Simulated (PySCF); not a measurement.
```tsv
atom	x (Å)	y (Å)	z (Å)
C	2.9671	0.2968	-0.0026
C	1.6215	-0.3971	-0.1579
F	1.7703	-1.7151	0.2454
C	0.5294	0.2698	0.6744
C	-0.8977	-0.0976	0.2578
C	-1.2210	-1.5636	0.4982
C	-1.3334	0.4475	-1.1174
C	-2.3177	1.3015	-0.3183
O	-1.8466	0.7710	0.9184
H	3.2340	0.3586	1.0494
H	2.9200	1.2985	-0.4191
H	3.7359	-0.2683	-0.5238
H	1.3335	-0.4516	-1.2167
H	0.6662	-0.0006	1.7231
H	0.6378	1.3525	0.5915
H	-1.0378	-1.8171	1.5388
H	-0.6032	-2.1963	-0.1324
H	-2.2689	-1.7503	0.2767
H	-1.7854	-0.2868	-1.7785
H	-0.5726	1.0093	-1.6539
H	-3.3759	1.0753	-0.4778
H	-2.1660	2.3832	-0.3768
```

Geometry: GFN2-xTB.

All numbers below come from PBE0/pcSseg-1, SCF density, gas phase, non-relativistic (PySCF).

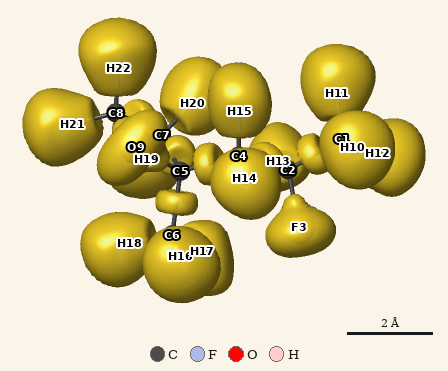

C$_{7}$H$_{13}$FO. Isosurface of the electron localisation function at 0.75 (yellow), seen across its widest extent. Core shells and regions of very low density are left out.

Where are the electrons localised?

The surface consists of six regions between bonded C–C atoms (shared pairs), 13 regions around hydrogen nuclei, one region on F in which the atom's valence shell and bonds are merged and one region on O in which the atom's valence shell and bonds are merged.

Values along some short contacts:
C–F (1.39 Å): the ELF peaks at about 0.85 between the atoms; a polar covalent bond. C–O (1.43 Å): the ELF peaks at about 0.90 between the atoms (a polar covalent bond).

The PBE0/pcSseg-1 NMR shielding run behind this (22 atoms in its input) took 53 s of wall time on one thread of Arm Neoverse V1, with a peak memory of 0.92 GiB. The host was shared with other jobs.
